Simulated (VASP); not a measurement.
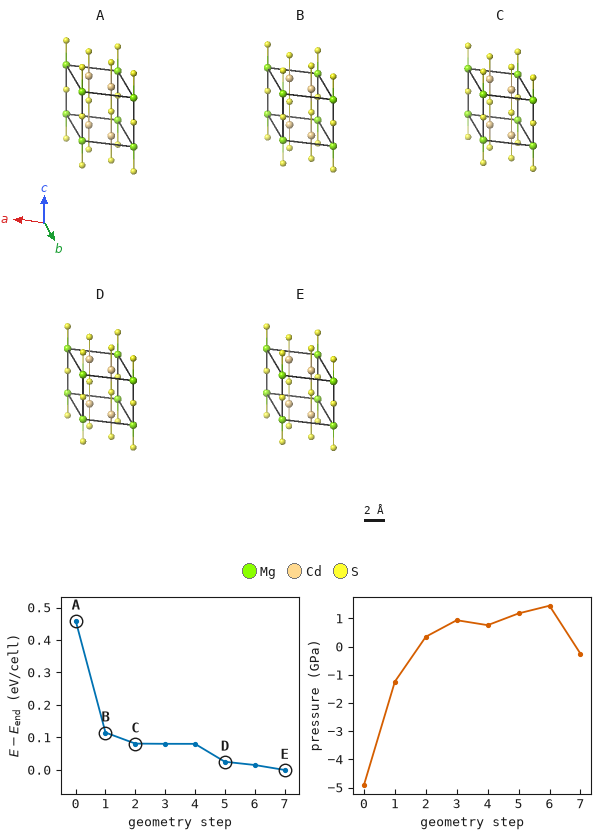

Frames of a relaxation of a crystal of MgCd$_{2}$S$_{3}$ (a generated structure, set up in P6/mmm), marked on the history of the run. Style: ball-and-stick. Shown: the cell of the calculation, from a free direction.

The run lets cell and atoms move.

These are results of Kohn-Sham DFT of a periodic cell, PBE, VASP PAW PBE potentials, recommended (VASP 6.6.1), not measurements.

Input
```
ALGO = Fast
EDIFF = 1E-4
EDIFFG = -0.08
ENCUT = 520
GGA = PE
IBRION = 2
ISIF = 3
ISMEAR = 0
LASPH = T
LCHARG = F
LREAL = F
LWAVE = F
NELM = 60
NSW = 24
PREC = Normal
SIGMA = 0.15
```

Launched with:
```bash
cat potpaw_PBE.64/Mg/POTCAR potpaw_PBE.64/Cd/POTCAR potpaw_PBE.64/S/POTCAR > POTCAR
mpirun -np 1 vasp_std > vasp.out
```

**Describe the path.**

The atoms keep their places relative to the cell (all moves are under 0.005 Å). Cell: a = b 5.282 → 5.247 Å (−0.7 %), c 5.789 → 5.230 Å (−9.7 %). Volume −10.9 %. Some distances before and after: Mg–S 2.894 → 2.615 Å, Cd–S 2.894 → 2.615 Å. The space group stays P6/mmm (No. 191). The energy falls by 0.460 eV per cell of the calculation in 7 geometry steps. All forces vanish by symmetry, so only the cell relaxes. Pressure: −4.90 GPa at the start and −0.25 GPa at the end. The volume changes by over a tenth within one run on a fixed set of plane waves, so the end point should be relaxed again from the new cell. It ran on 1 thread of Intel(R) Xeon(R) Platinum 8488C (Sapphire Rapids) (shared host). From step 0 to 1: volume −10.0 %, energy −0.344 eV per cell of the calculation. From step 1 to 2: volume −3.7 %, energy −34.0 meV per cell of the calculation. From step 2 to 5: volume −0.5 %, energy −55.9 meV per cell of the calculation. From step 5 to 7: volume +3.3 %, energy −25.2 meV per cell of the calculation.

```csv
step,"E − E(0), meV/atom","pressure, GPa","volume, Å³/atom"
0,0.00,-4.90,23.311
1,-57.41,-1.24,20.981
2,-63.08,0.35,20.214
3,-63.19,0.94,20.039
4,-63.21,0.76,20.101
5,-72.39,1.18,20.123
6,-74.05,1.45,20.129
7,-76.59,-0.25,20.778
```

Limits of the set-up: without a dispersion correction the spacing of layers or molecules that only dispersion holds together is unreliable.

Cost: the PBE cell relaxation behind this (6 atoms in its input) needed 51 s on one MPI rank of Intel Xeon Platinum 8488C (Sapphire Rapids). The machine was shared with other jobs, which can slow a run.
